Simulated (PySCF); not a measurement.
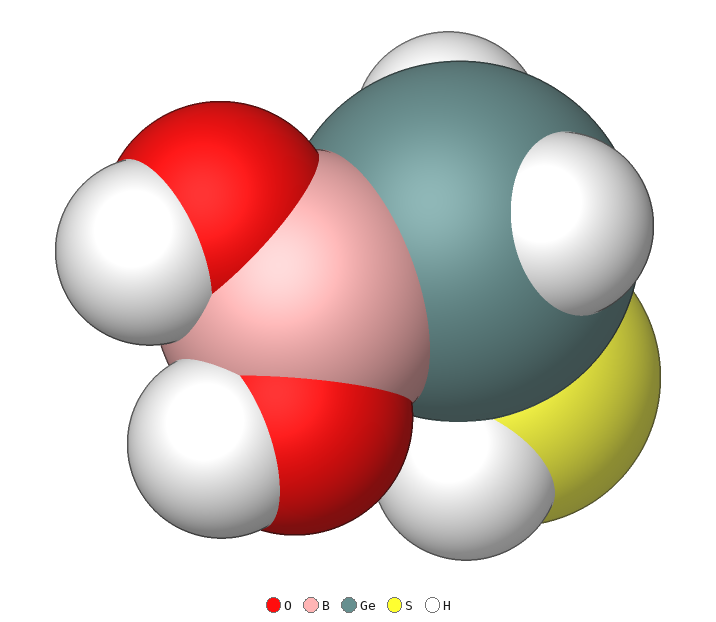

The computed structure is the end point of a PBE0-D3(BJ)/def2-SVP optimisation. No frequency run is at hand to confirm it as a minimum.

Give the structural formula.

SMILES: O[B](O)[GeH2][SH]

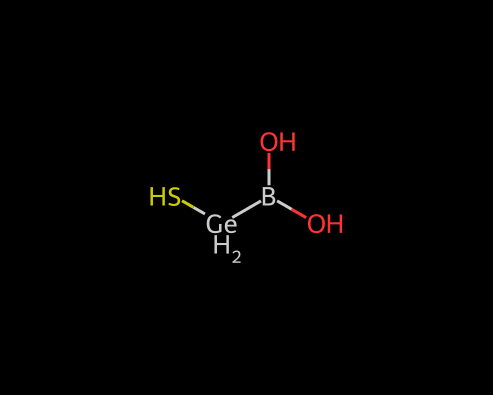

The PBE0-D3(BJ)/def2-SVP geometry optimisation behind this (10 atoms in its input) took 94 s (wall time) on one thread (processor not recorded).
